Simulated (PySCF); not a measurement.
**C2H5BClF (SMILES CCB(F)Cl) at r2SCAN/ANO-RCC-VDZP (sfX2C)**

Aim: the vertical singlet–triplet gap of C2H5BClF at r2SCAN/ANO-RCC-VDZP (sfX2C), from 2 runs. The job is set up through a Python script.

The calculation is run with PySCF 2.14.0.

**1. The molecule**

The species is C2H5BClF (10 atoms), meant as a singlet with charge 0. SMILES: `CCB(F)Cl`. The coordinates come from a PBE0-D4/def2-TZVP relaxation. This is one conformer, not always the lowest.

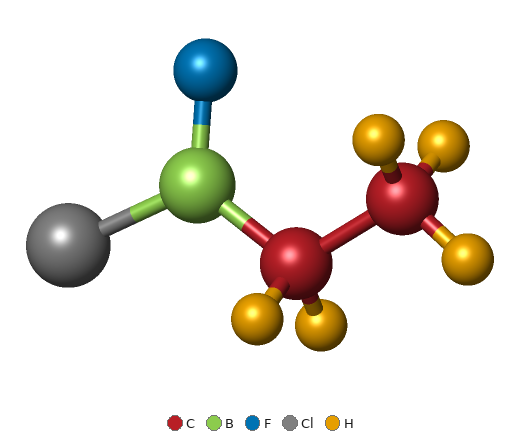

Viewed from a chosen angle; carbon red, boron green, fluorine blue, chlorine grey, hydrogen amber.

**2. The energy at r2SCAN/ANO-RCC-VDZP (sfX2C)**

geometry.xyz

```xyz
10

C     -0.833800     0.266600     0.896700
C      0.326800     0.449400    -0.073300
B      0.658700    -0.784000    -0.963100
F     -0.024500    -1.909700    -0.881400
Cl     1.971400    -0.748900    -2.136800
H     -1.760200     0.030900     0.368900
H     -0.643800    -0.551400     1.594800
H     -1.006600     1.170800     1.483600
H      0.149000     1.298900    -0.745300
H      1.245900     0.726300     0.458900
```

calc.py

```python
from pyscf import gto, dft

molecule = gto.Mole()
molecule.atom = 'geometry.xyz'
molecule.verbose = 3
molecule.charge = 0
molecule.spin = 0
molecule.basis = 'ano-rcc-vdzp'
molecule.max_memory = 1860
molecule.build()

mf = dft.RKS(molecule)
mf.xc = 'r2scan'
mf = mf.sfx2c1e()
mf.conv_tol = 1e-10
mf.grids.level = 4
mf.kernel()
if not mf.converged:
    mf = mf.newton().run(mf.mo_coeff, mf.mo_occ)

energy = mf.e_tot
print('Final energy', energy)
```

The run is started by

```sh
$ OMP_NUM_THREADS=1 python calc.py
```

Log:

```text
converged SCF energy = -665.731239196664
Final energy -665.7312391966636
```

Wall time 71 s (1 thread of Arm Neoverse V1, shared host); peak memory 0.54 GiB.

**3. The triplet at the same level**

run.py

```python
from pyscf import gto, dft

mol = gto.M(
    atom='''
C   -0.833800   0.266600   0.896700
C    0.326800   0.449400  -0.073300
B    0.658700  -0.784000  -0.963100
F   -0.024500  -1.909700  -0.881400
Cl   1.971400  -0.748900  -2.136800
H   -1.760200   0.030900   0.368900
H   -0.643800  -0.551400   1.594800
H   -1.006600   1.170800   1.483600
H    0.149000   1.298900  -0.745300
H    1.245900   0.726300   0.458900
''',
    charge=0,
    verbose=3,
    basis='ano-rcc-vdzp',
    spin=2,
    max_memory=1860,
)

ks = dft.UKS(mol, xc='r2scan')
ks = ks.x2c()
ks.grids.level = 4
ks.conv_tol = 1e-10
ks.kernel()
if not ks.converged:
    ks = ks.newton().run(ks.mo_coeff, ks.mo_occ)

etot = ks.e_tot
print('E = %.10f Eh' % etot)
```

The run is started by

```sh
$ OMP_NUM_THREADS=1 python run.py
```

Log:

```text
WARN: HOMO -0.081024737916322 >= LUMO -0.35374893698451

WARN: HOMO 0.012389672213601 >= LUMO -0.15209624981355

WARN: HOMO -0.0452255808671547 >= LUMO -0.250947739697462

WARN: HOMO -0.0556941260182557 >= LUMO -0.270706429084659

WARN: HOMO -0.0616898513105055 >= LUMO -0.28103547412894

WARN: HOMO -0.0628349558755708 >= LUMO -0.277526946220975

WARN: HOMO -0.0626281895414964 >= LUMO -0.27673832582508

WARN: HOMO -0.0644342101830531 >= LUMO -0.277907760705487

WARN: HOMO -0.0641722969366052 >= LUMO -0.277336272183565

WARN: HOMO -0.0644670939790775 >= LUMO -0.277406881972499

WARN: HOMO -0.064403015721556 >= LUMO -0.277387404899999

WARN: HOMO -0.0644094602177838 >= LUMO -0.277400424966517

WARN: HOMO -0.0644087933508004 >= LUMO -0.277400499775697

WARN: HOMO -0.0644065686880881 >= LUMO -0.277400707219878

WARN: HOMO -0.0644075941702349 >= LUMO -0.27740066709154

WARN: HOMO -0.0644073248886472 >= LUMO -0.27740059551724

converged SCF energy = -665.503554921134  <S^2> = 2.0064959  2S+1 = 3.0043275
E = -665.5035549211 Eh
```

It took 2.2 min on 1 thread of Arm Neoverse V1, shared host; peak memory 0.59 GiB.

**4. Results**

Level: r2SCAN/ANO-RCC-VDZP (sfX2C).

```
                                        quantity          value
                           singlet: total energy  -665.73124 Eh
                          singlet: dipole moment         1.76 D
                            singlet: HOMO energy       -7.89 eV
                            singlet: LUMO energy       -1.09 eV
                          singlet: HOMO–LUMO gap        6.80 eV
                           triplet: total energy  -665.50355 Eh
                          triplet: dipole moment         3.16 D
     triplet: HOMO energy (highest over α and β)       -1.75 eV
                                   triplet: ⟨S²⟩          2.006
vertical energy of the triplet above the singlet       6.196 eV
```

What this shows: At this shape the triplet lies 6.20 eV (598 kJ/mol) above the singlet.
